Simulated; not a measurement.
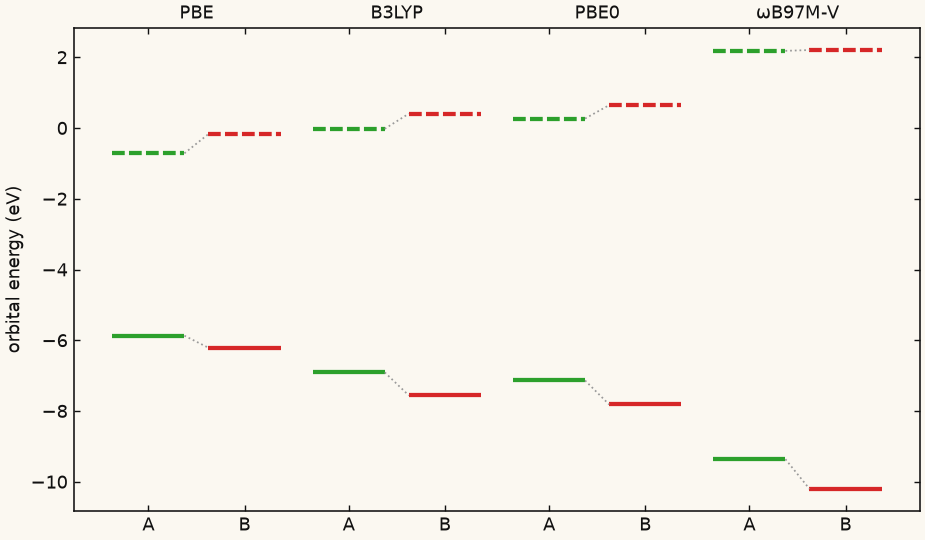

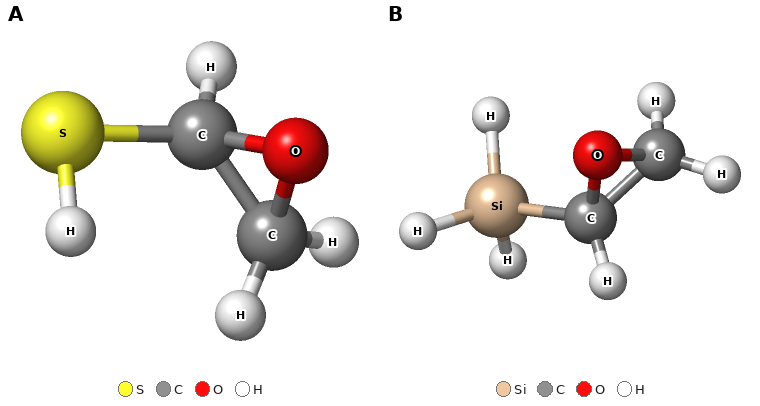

One change: A, C₂H₄OS (SMILES S[C@@H]1CO1), becomes B, C₂H₆OSi (SMILES [SiH3][C@H]1CO1). SH on C is replaced by SiH₃. HOMO (solid) and LUMO (dashed) computed in def2-TZVPP at PBE0-D4/def2-TZVP geometries, both minima by their frequencies, gas phase. Empty levels above zero depend strongly on the basis.

**What does the change do to HOMO and LUMO?**

PBE: the HOMO falls by 0.34 eV, the LUMO rises by 0.55 eV, and the separation goes from 5.16 to 6.04 eV. B3LYP: the HOMO falls by 0.65 eV, the LUMO rises by 0.43 eV, and the separation goes from 6.89 to 7.96 eV. PBE0: the HOMO falls by 0.68 eV, the LUMO rises by 0.38 eV, and the separation goes from 7.40 to 8.46 eV. ωB97M-V: the HOMO falls by 0.84 eV, the LUMO rises by 0.02 eV, and the separation goes from 11.54 to 12.41 eV.

**Do the functionals agree on the effect?**

They agree on the direction for both levels; the HOMO shift lies between −0.84 and −0.34 eV and the LUMO shift between 0.02 and 0.55 eV, while the separations themselves differ by up to 6.4 eV between functionals.
